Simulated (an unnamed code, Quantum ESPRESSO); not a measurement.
# Rh(100), 3 layers, 2×2 cell, Na on a bridge site: simulated STM images, part 2 of 5

Wanted: constant-height and constant-current maps of Rh(100), 3 layers, 2×2 cell, Na on a bridge site.

Quantum ESPRESSO 7.5; plane-wave DFT, PBEsol, GBRV ultrasoft pseudopotentials; geometry and cross-check by the unnamed code with PAW datasets.

So far. Step 2 (Relaxation with the unnamed code): The relaxation lowers the energy by 14 meV an atom. Held were the atoms numbered 1, 2, 3 and 4; the forces quoted are those on the free ones.

## (3) Ground state

The faces differ, yet the run goes without a dipole correction: the window maps sit close to the surface, but its vacuum levels are no clean work functions.

Level of this step: plane-wave DFT, PBEsol, GBRV ultrasoft pseudopotentials (Quantum ESPRESSO 7.5).

File scf.in:

```
&control
  prefix = 'scf'
  outdir = './out'
  pseudo_dir = './pseudo'
  calculation = 'scf'
  tprnfor = .true.
/
&system
  ibrav = 0
  nat = 13
  ntyp = 2
  ecutwfc = 40
  ecutrho = 200
  occupations = 'smearing'
  smearing = 'gaussian'
  degauss = 0.01
/
&electrons
  conv_thr = 1e-07
  mixing_beta = 0.4
  electron_maxstep = 120
  mixing_mode = 'local-TF'
/
ATOMIC_SPECIES
  Rh  102.9055  rh_pbesol_v1.4.uspp.F.UPF
  Na  22.9898  na_pbesol_v1.5.uspp.F.UPF
CELL_PARAMETERS angstrom
  5.37401153700000 0.00000000000000 0.00000000000000
  0.00000000000000 5.37401153700000 0.00000000000000
  0.00000000000000 0.00000000000000 20.80000000000000
ATOMIC_POSITIONS crystal
  Rh  0.000000000000 0.000000000000 0.360576923100
  Rh  0.000000000000 0.500000000000 0.360576923100
  Rh  0.500000000000 0.000000000000 0.360576923100
  Rh  0.500000000000 0.500000000000 0.360576923100
  Rh  0.250000000000 0.250708048517 0.450420611261
  Rh  0.250000000000 0.749291951483 0.450420611261
  Rh  0.750000000000 0.251601785897 0.450226190222
  Rh  0.750000000000 0.748398214103 0.450226190222
  Rh  -0.002205126283 0.000000000000 0.538251546574
  Rh  0.000345428361 0.500000000000 0.540843975301
  Rh  0.502205126283 0.000000000000 0.538251546574
  Rh  0.499654571639 0.500000000000 0.540843975301
  Na  0.250000000000 0.000000000000 0.657340554846
K_POINTS automatic
  4 4 1 0 0 0
```

On the command line:

```sh
$ OMP_NUM_THREADS=1 mpirun -n 8 pw.x -nk 1 -in scf.in > scf.out
```

Log:

```text
Program PWSCF v.7.5 starts
[citation notice left out]

     Parallel version (MPI & OpenMP), running on       8 processor cores
     Number of MPI processes:                 8
     Threads/MPI process:                     1

     MPI processes distributed on     1 nodes
[...]
Current dimensions of program PWSCF are:
     Max number of different atomic species (ntypx) = 10
     Max number of k-points (npk) =  40000
     Max angular momentum in pseudopotentials (lmaxx) =  4
     Message from routine setup:
     using ibrav=0 with symmetry is DISCOURAGED, use correct ibrav instead

     R & G space division:  proc/nbgrp/npool/nimage =       8
     Subspace diagonalization in iterative solution of the eigenvalue problem:
     a serial algorithm will be used

     Parallelization info
     --------------------
     sticks:   dense  smooth     PW     G-vecs:    dense   smooth      PW
     Min         205     164     46                24204    17314    2640
     Max         207     165     47                24209    17325    2653
     Sum        1649    1313    373               193641   138543   21185

     Using Slab Decomposition

     bravais-lattice index     =            0
     lattice parameter (alat)  =      10.1554  a.u.
     unit-cell volume          =    4053.7515 (a.u.)^3
     number of atoms/cell      =           13
     number of atomic types    =            2
     number of electrons       =       189.00
     number of Kohn-Sham states=          114
     kinetic-energy cutoff     =      40.0000  Ry
     charge density cutoff     =     200.0000  Ry
     scf convergence threshold =      1.0E-07
     mixing beta               =       0.4000
     number of iterations used =            8  local-TF  mixing
     Exchange-correlation= SLA  PW   PSX  PSC
                           (   1   4  10   8   0   0   0)

     celldm(1)=  10.155410  celldm(2)=   0.000000  celldm(3)=   0.000000
     celldm(4)=   0.000000  celldm(5)=   0.000000  celldm(6)=   0.000000

     crystal axes: (cart. coord. in units of alat)
               a(1) = (   1.000000   0.000000   0.000000 )
               a(2) = (   0.000000   1.000000   0.000000 )
               a(3) = (   0.000000   0.000000   3.870479 )

     reciprocal axes: (cart. coord. in units 2 pi/alat)
               b(1) = (  1.000000  0.000000  0.000000 )
               b(2) = (  0.000000  1.000000  0.000000 )
               b(3) = (  0.000000  0.000000  0.258366 )

     PseudoPot. # 1 for Rh read from file:
     ./pseudo/rh_pbesol_v1.4.uspp.F.UPF
     Pseudo is Ultrasoft + core correction, Zval = 15.0
     Generated by new atomic code, or converted to UPF format
     Using radial grid of  969 points,  7 beta functions with:
                l(1) =   0
                l(2) =   0
                l(3) =   1
                l(4) =   1
                l(5) =   2
                l(6) =   2
                l(7) =   2
     Q(r) pseudized with  8 coefficients,  rinner =    1.200   1.200   1.200
                                                       1.200   1.200

     PseudoPot. # 2 for Na read from file:
     ./pseudo/na_pbesol_v1.5.uspp.F.UPF
     Pseudo is Ultrasoft, Zval =  9.0
     Generated by new atomic code, or converted to UPF format
     Using radial grid of  819 points,  5 beta functions with:
                l(1) =   0
                l(2) =   0
                l(3) =   1
                l(4) =   1
                l(5) =   2
     Q(r) pseudized with  8 coefficients,  rinner =    1.250   1.250   1.250
                                                       1.250   1.250

     atomic species   valence    mass     pseudopotential
     Rh               15.00   102.90550     Rh( 1.00)
     Na                9.00    22.98980     Na( 1.00)

      4 Sym. Ops. (no inversion) found ( 2 have fractional translation)

   Cartesian axes

     site n.     atom                  positions (alat units)
         1        Rh     tau(   1) = (   0.0000000   0.0000000   1.3956055  )
         2        Rh     tau(   2) = (   0.0000000   0.5000000   1.3956055  )
         3        Rh     tau(   3) = (   0.5000000   0.0000000   1.3956055  )
         4        Rh     tau(   4) = (   0.5000000   0.5000000   1.3956055  )
         5        Rh     tau(   5) = (   0.2500000   0.2507080   1.7433436  )
         6        Rh     tau(   6) = (   0.2500000   0.7492920   1.7433436  )
         7        Rh     tau(   7) = (   0.7500000   0.2516018   1.7425911  )
         8        Rh     tau(   8) = (   0.7500000   0.7483982   1.7425911  )
         9        Rh     tau(   9) = (  -0.0022051   0.0000000   2.0832914  )
        10        Rh     tau(  10) = (   0.0003454   0.5000000   2.0933254  )
        11        Rh     tau(  11) = (   0.5022051   0.0000000   2.0832914  )
        12        Rh     tau(  12) = (   0.4996546   0.5000000   2.0933254  )
        13        Na     tau(  13) = (   0.2500000   0.0000000   2.5442230  )

     number of k points=     9  Gaussian smearing, width (Ry)=  0.0100
                       cart. coord. in units 2pi/alat
        k(    1) = (   0.0000000   0.0000000   0.0000000), wk =   0.1250000
        k(    2) = (   0.0000000   0.2500000   0.0000000), wk =   0.2500000
        k(    3) = (   0.0000000  -0.5000000   0.0000000), wk =   0.1250000
        k(    4) = (   0.2500000   0.2500000   0.0000000), wk =   0.5000000
        k(    5) = (   0.2500000  -0.5000000   0.0000000), wk =   0.2500000
        k(    6) = (  -0.5000000  -0.5000000   0.0000000), wk =   0.1250000
        k(    7) = (   0.2500000   0.0000000   0.0000000), wk =   0.2500000
        k(    8) = (  -0.5000000   0.0000000   0.0000000), wk =   0.1250000
        k(    9) = (  -0.5000000   0.2500000   0.0000000), wk =   0.2500000

     Dense  grid:   193641 G-vectors     FFT dimensions: (  48,  45, 180)

     Smooth grid:   138543 G-vectors     FFT dimensions: (  48,  45, 160)

     Initial potential from superposition of free atoms

     starting charge     182.9925, renormalised to     189.0000

     negative rho (up, down):  6.625E-01 0.000E+00
     Starting wfcs are  149 randomized atomic wfcs

     Self-consistent Calculation

     iteration #  1     ecut=    40.00 Ry     beta= 0.40
     Davidson diagonalization with overlap
     ethr =  1.00E-02,  avg # of iterations =  3.4

     negative rho (up, down):  6.862E-01 0.000E+00

[...]
3.4899   3.5290   3.5581   3.7523   3.7772   3.7833   3.7846   4.0279
     4.0310   4.1660   4.1668   4.1705   4.4151   4.7023   4.8469   4.8627
     4.9537   4.9972   5.7475   6.1128   6.1348   6.2226   6.2396   6.8429
     7.6522   7.8863

          k = 0.0000 0.2500 0.0000 ( 17338 PWs)   bands (ev):

   -49.3246 -43.5116 -43.4712 -43.4638 -43.4104 -43.3517 -43.3402 -43.3246
   -43.2210 -43.1581 -43.1093 -43.0821 -43.0447 -42.8426 -42.7992 -42.7981
   -42.7635 -42.7582 -42.7378 -42.7054 -42.7052 -42.5433 -42.5313 -42.5175
   -42.5023 -42.5009 -42.4895 -42.4829 -42.4767 -42.4566 -42.4473 -42.4417
   -42.4354 -42.4340 -42.4270 -42.4185 -42.4006 -21.4164 -21.4056 -21.3946
    -3.1677  -2.0797  -2.0416  -1.9872  -1.7567  -1.7212  -1.7094  -1.6705
    -1.6406  -1.6311  -1.5097  -1.3201  -0.7614  -0.6065  -0.4216  -0.2566
    -0.2371   0.0199   0.0494   0.2569   0.2753   0.4082   0.4703   0.7010
     0.7475   0.7837   0.9522   0.9539   0.9668   0.9990   1.0236   1.0745
     1.4798   1.5855   1.7932   1.8448   2.0452   2.1660   2.3060   2.3802
     2.5780   2.6542   2.8221   2.8727   2.9349   3.0171   3.0533   3.0731
     3.1203   3.1496   3.1696   3.3960   3.4859   3.5906   3.7208   3.9388
     3.9418   3.9532   3.9729   4.0000   4.0516   4.0580   4.0815   4.3028
     4.5893   5.2529   6.3682   6.4487   6.5556   6.5950   6.8778   7.3447
     7.8211   8.0186

          k = 0.0000-0.5000 0.0000 ( 17268 PWs)   bands (ev):

   -49.3246 -43.4902 -43.4881 -43.3466 -43.3417 -43.3174 -43.3038 -43.2891
   -43.2803 -43.2633 -43.2502 -43.0635 -43.0634 -42.8225 -42.7913 -42.7563
   -42.7517 -42.6773 -42.6513 -42.6470 -42.6201 -42.6168 -42.6080 -42.5909
   -42.5793 -42.5093 -42.5069 -42.4948 -42.4893 -42.4815 -42.4551 -42.4447
   -42.4402 -42.4364 -42.4286 -42.4144 -42.4052 -21.4164 -21.4056 -21.3947
    -2.4008  -2.3965  -1.5571  -1.5519  -1.5438  -1.4826  -1.3939  -1.3937
    -1.3260  -1.3200  -1.2104  -1.1689  -0.9701  -0.9607  -0.8177  -0.7460
    -0.3158  -0.2574   0.1809   0.2260   0.4277   0.4460   0.8916   0.9211
     0.9575   0.9722   1.0933   1.1176   1.2163   1.2223   1.3503   1.3990
     1.4912   1.5071   1.5189   1.5619   1.8408   1.9298   1.9336   1.9486
     1.9495   2.0076   2.3810   2.4242   2.5756   2.6868   2.7575   2.7627
     2.8582   2.8950   2.9611   2.9612   2.9850   3.0125   3.4656   3.5162
     3.6574   3.6793   3.8471   3.8643   4.2502   4.2554   4.2643   4.3025
     4.9601   5.2731   6.1603   6.6139   7.2244   7.2888   7.7128   7.7765
     7.7833   7.7967

          k = 0.2500 0.2500 0.0000 ( 17268 PWs)   bands (ev):

   -49.3246 -43.4540 -43.4528 -43.4163 -43.4120 -43.3424 -43.3233 -43.3208
   -43.2380 -43.1561 -43.1447 -43.1153 -43.1136 -42.7949 -42.7817 -42.7620
   -42.7496 -42.7116 -42.7082 -42.7073 -42.7017 -42.5451 -42.5326 -42.5257
   -42.5133 -42.5022 -42.4987 -42.4895 -42.4883 -42.4771 -42.4710 -42.4599
   -42.4577 -42.4453 -42.4433 -42.4306 -42.4298 -21.4164 -21.4057 -21.3946
    -2.7906  -1.8424  -1.6816  -1.6722  -1.6148  -1.5849  -1.5322  -1.5115
    -1.4422  -1.4375  -1.3949  -0.9206  -0.5178  -0.5087  -0.4455  -0.3435
    -0.2771  -0.2692  -0.0205  -0.0152   0.4088   0.5041   0.6355   0.6449
     0.6630   0.7368   0.7792   0.7842   0.8334   1.2695   1.2898   1.3484
     1.3596   1.3808   1.6075   1.6160   2.1157   2.1694   2.1831   2.2257
     2.2996   2.3126   2.6105   2.6596   2.6808   2.7651   2.8578   2.8908
     2.8949   2.9488   3.0252   3.0616   3.4191   3.4321   3.4889   3.5269
     3.6783   3.8319   3.8747   3.8824   4.1109   4.2743   4.2839   4.2856
     4.6901   5.0919   5.1051   5.6444   5.7251   6.9926   7.0188   7.1163
     7.8556   8.2287

          k = 0.2500-0.5000 0.0000 ( 17322 PWs)   bands (ev):

   -49.3246 -43.4319 -43.4300 -43.3342 -43.3302 -43.3079 -43.2948 -43.2903
   -43.2857 -43.2676 -43.2542 -43.1317 -43.1310 -42.7814 -42.7438 -42.7187
   -42.7102 -42.6698 -42.6481 -42.6394 -42.6167 -42.6152 -42.6028 -42.5918
   -42.5807 -42.5410 -42.5075 -42.5015 -42.5003 -42.4889 -42.4850 -42.4717
   -42.4618 -42.4503 -42.4473 -42.4363 -42.4306 -21.4164 -21.4057 -21.3947
    -2.0195  -2.0192  -1.3174  -1.3142  -1.2721  -1.2636  -1.2034  -1.1506
    -1.0696  -1.0613  -1.0589  -1.0398  -0.8122  -0.8101  -0.7700  -0.7097
    -0.2139  -0.1564   0.2144   0.2540   0.3400   0.3810   0.6254   0.6762
     0.8008   0.8411   0.8463   0.8587   1.1039   1.1400   1.1461   1.1481
     1.6264   1.6331   1.7528   1.8254   1.8406   1.8532   1.8701   1.8869
     1.9810   1.9931   2.1667   2.2157   2.2406   2.2683   2.6520   2.6648
     2.6814   2.7212   2.9140   2.9193   2.9792   3.0223   3.2547   3.2557
     3.5415   3.5677   3.8060   3.8554   4.0618   4.0888   4.1788   4.2496
     4.5755   4.6003   5.4777   5.8632   6.4723   6.6320   6.6833   7.0553
     8.0263   8.0961

          k =-0.5000-0.5000 0.0000 ( 17372 PWs)   bands (ev):

   -49.3246 -43.3080 -43.3075 -43.3061 -43.3052 -43.2961 -43.2927 -43.2908
   -43.2843 -43.2806 -43.2758 -43.2710 -43.2638 -42.6847 -42.6647 -42.6615
   -42.6579 -42.6313 -42.6309 -42.6293 -42.6248 -42.5972 -42.5966 -42.5955
   -42.5946 -42.5859 -42.5854 -42.5840 -42.5834 -42.5051 -42.5010 -42.4878
   -42.4872 -42.4520 -42.4518 -42.4350 -42.4347 -21.4164 -21.4058 -21.3946
    -1.3691  -1.3690  -1.3646  -1.3622  -0.8818  -0.8705  -0.8598  -0.8508
    -0.7693  -0.7562  -0.7553  -0.7445  -0.5327  -0.5309  -0.5184  -0.5080
    -0.3145  -0.3018  -0.2831  -0.2815   0.3516   0.3680   0.3865   0.4048
     0.6307   0.6334   0.6435   0.6629   1.4398   1.4839   1.4843   1.5061
     1.5674   1.5678   1.5813   1.5889   1.6141   1.6234   1.6404   1.6499
     2.0970   2.1035   2.1129   2.1199   2.4413   2.4622   2.4726   2.4909
     2.5071   2.5229   2.5296   2.5393   2.6233   2.6292   2.6427   2.6467
     3.2062   3.2641   3.2695   3.2956   4.0036   4.0226   4.0281   4.0299
     4.9167   4.9948   5.0578   5.1380   6.2582   6.7495   6.7691   7.2194
     7.7681   8.0107

[...]
the Fermi energy is     3.4863 ev

!    total energy              =   -2148.42877757 Ry
     estimated scf accuracy    <       0.00000007 Ry
     smearing contrib. (-TS)   =      -0.01351942 Ry
     internal energy E=F+TS    =   -2148.41525815 Ry

     The total energy is F=E-TS. E is the sum of the following terms:
     one-electron contribution =  -14737.33258387 Ry
     hartree contribution      =    7416.54733636 Ry
     xc contribution           =    -370.56701008 Ry
     ewald contribution        =    5542.93699944 Ry

     convergence has been achieved in  23 iterations

     negative rho (up, down):  6.768E-01 0.000E+00

     Forces acting on atoms (cartesian axes, Ry/au):

     atom    1 type  1   force =     0.00059509    0.00000000    0.02091402
     atom    2 type  1   force =     0.00070958   -0.00000000    0.01643816
     atom    3 type  1   force =    -0.00059509    0.00000000    0.02091402
     atom    4 type  1   force =    -0.00070958    0.00000000    0.01643816
     atom    5 type  1   force =     0.00000000   -0.00004794    0.00030292
     atom    6 type  1   force =     0.00000000    0.00004794    0.00030292
     atom    7 type  1   force =     0.00000000    0.00015438   -0.00052170
     atom    8 type  1   force =     0.00000000   -0.00015438   -0.00052170
     atom    9 type  1   force =    -0.00034411    0.00000000   -0.01735382
     atom   10 type  1   force =     0.00022976    0.00000000   -0.01819637
     atom   11 type  1   force =     0.00034411    0.00000000   -0.01735382
     atom   12 type  1   force =    -0.00022976    0.00000000   -0.01819637
     atom   13 type  2   force =     0.00000000    0.00000000   -0.00316642

     Total force =     0.051890     Total SCF correction =     0.001356

[...]
=------------------------------------------------------------------------------=
   JOB DONE.
=------------------------------------------------------------------------------=
```

This step gave:

* free energy: -29230.8626 eV
* energy at zero smearing: -29230.7707 eV
* Fermi energy: 3.486 eV

Routines nest. By routine:

```tsv
routine	calls
PWSCF	1
electrons	1
c_bands	23
cegterg	207
h_psi	1296
fftw	127004
vloc_psi	1296
sum_band	23
calbec	1539
cdiaghg	1287
h_psi:calbec	1296
add_vuspsi	1296
s_psi	1296
newd	24
```

## (4) Electrostatic potential

The electrostatic potential (plot_num = 11) is written and averaged over planes.

File pot.in:

```
&inputpp
  prefix = 'scf'
  outdir = './out'
  filplot = 'pot.dat'
  plot_num = 11
/
```

On the command line:

```sh
$ OMP_NUM_THREADS=1 mpirun -n 8 pp.x -in pot.in > pot.out
```

Log:

```text
[banner, memory and clock lines left out]
Program POST-PROC v.7.5 starts

          URL

     ./out/scf.save/

     IMPORTANT: XC functional enforced from input :
     Exchange-correlation= PBESOL
                           (   1   4  10   8   0   0   0)
     Any further DFT definition will be discarded
     Please, verify this is what you really want

     negative rho (up, down):  6.768E-01 0.000E+00

     Calling punch_plot, plot_num =  11
     Writing data to file  pot.dat
     Message from routine chdens:
     namelist plot not found or invalid, exiting
```

Read from the output:

- slope of the potential above: 0.2714 eV/Å
- upper vacuum line continued to the top atoms, over the Fermi level: 1.592 eV
- slope of the potential below: 0.2707 eV/Å
- lower vacuum line continued to the bottom atoms, over the Fermi level: 5.556 eV

The potential energy, planar mean oscillates, so the rows of the table below give means over windows of 3.35 Å about each position, cut where the curve ends. Its maxima inside the range that stand out by 2 % of the span (Å: eV): 5.1: 4.80, 8.4: -3.38, 10.3: -3.59, 13.6: 12.7. Its minima: 7.5: -15.7, 9.4: -16.0, 11.2: -15.6, 14.4: 1.51.

Electrostatic potential energy of an electron; zero at the Fermi level. The potential energy, planar mean by z; means over each step:

```tsv
z (Å)	potential energy, planar mean (eV)
1.68	3.98
5.03	4.08
8.38	-10.5
11.73	-4.05
15.08	4.06
18.43	2.88
```

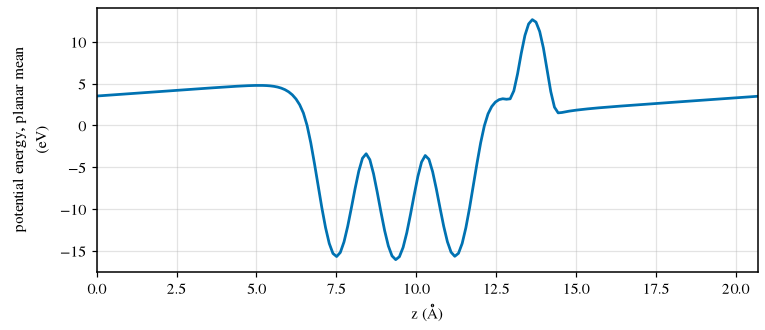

Potential energy, planar mean against z.

The vacuum slopes by 271 meV/Å, alike on both sides: the field of the images of an uncorrected polar slab, so these levels are no clean work functions.

(Part 2 of 5 ends here.)

[Logs are printed without paths, hosts, clocks, repeated set-up lines and the standing remarks that a program may print on its own settings, such as how far it seeks lower states.]

[Hosts, paths, dates, database ids (printed as entryN), source tags and the programs' standing remarks are cut or masked in the printed files.]

[Maps of the electrostatic potential energy from the unnamed code leave out the sawtooth potential of an applied field or a dipole correction, so their vacuum need not be flat; planar profiles and work functions include it.]
